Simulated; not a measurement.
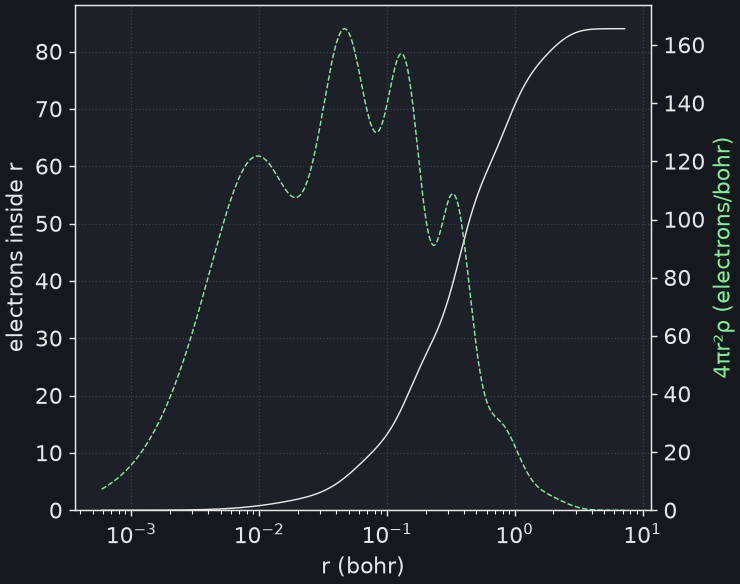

The Rn²⁺ ion; electrons: [Xe] 4f14 5d10 6s2 6p4 (high spin). Level of theory: scalar-relativistic Kohn-Sham, r2SCAN, spin-polarised, spherical densities, finite nucleus. Computed with the in-house radial solver.

The plot shows the number of electrons inside radius r (solid) and the radial density 4πr²ρ (dashed).

Question: Read the plot.

Answer: The count levels off at 84 electrons. Half of them lie within 0.349 bohr, 90 % within 1.30 bohr and 99 % within 2.88 bohr. The radial density has minima at 0.0192, 0.0822 and 0.233 bohr, where the count stands at 1.9, 10.9 and 30.1; these part the shells that the density resolves.

Time and hardware: the run behind this needed 0.36 s on one thread of Arm Neoverse N1. The host was shared, so the time is rough.
